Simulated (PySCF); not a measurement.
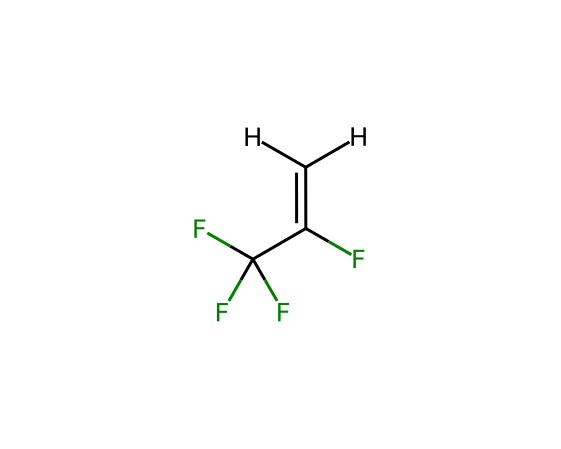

Source: calculation with PySCF.

A structural formula.

### Write the SMILES.

C=C(F)C(F)(F)F

### Give the formula, hydrogens included.

C3H2F4.

### An optimisation with PBE0-D3(BJ)/def2-SVP gave a structure of which point group?

Cs.

Timing: the PBE0-D3(BJ)/def2-SVP geometry optimisation behind this (9 atoms in its input) took 42 s on one thread (processor not recorded).
